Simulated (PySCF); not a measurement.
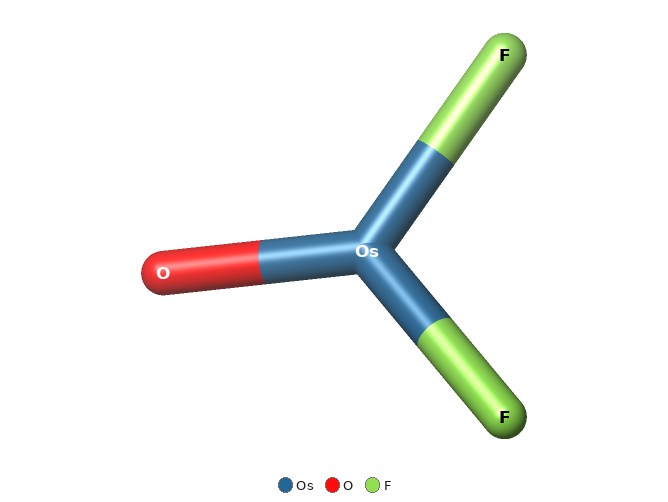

Charge 0, singlet. The computed structure is the end point of a PBE0/def2-SVP with core potentials optimisation. Other spin states may lie lower. Method: RKS-based PBE0, Os def2-SVP with ECP60, O def2-SVP, F def2-SVP; scalar-relativistic core potentials; density fitting (PySCF 2.14.0).

Question: Estimate the dipole moment.

Answer: 0.76 D.

Question: Give the mean static polarisability at this level.

Answer: 32.9 bohr³.

Question: Estimate the HOMO energy (Kohn–Sham orbital).

Answer: −7.69 eV.

Question: Estimate the LUMO energy (Kohn–Sham orbital).

Answer: −3.99 eV.

Run time: the PySCF run behind this (4 atoms in its input) took 39 s (wall time) on 4 threads (processor not recorded).
